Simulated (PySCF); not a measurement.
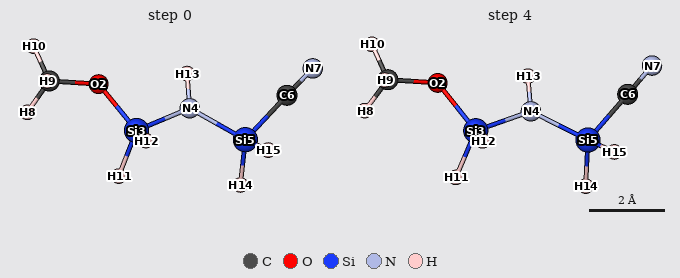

The structure of C$_{2}$H$_{8}$N$_{2}$OSi$_{2}$ before (left) and after (right) a relaxation, at one scale.

A ball-and-stick model, seen at a tilt.

The start comes from GFN2-xTB.

All numbers below come from PBE0-D3(BJ)/def2-SVP geometry optimisation, gas phase in PySCF. 

### Describe what moved and what it gained.

The energy falls by 13.3 kJ/mol in 4 geometry steps. The largest force component goes from 1.3 to 0.023 eV/Å. The largest move after the best rigid fit is that of an H atom, 0.18 Å. Largest moves by element: H 0.18 Å, N 0.10 Å, Si 0.07 Å, C 0.05 Å, O 0.04 Å. Near-neighbour distances that change, for instance: O–Si 1.617 → 1.656 Å, H–Si 1.466 → 1.497 Å, C–N 1.145 → 1.159 Å, C–H 1.093 → 1.105 Å. Among the angles between lasting bonds that change: Si–N–Si 125.9° → 132.4°, Si–N–H 115.5° → 111.9°, H–Si–H 111.9° → 108.7°.

Time and hardware: the PBE0-D3(BJ)/def2-SVP geometry optimisation behind this (15 atoms in its input) took 42 s (wall time) on one thread (processor not recorded).
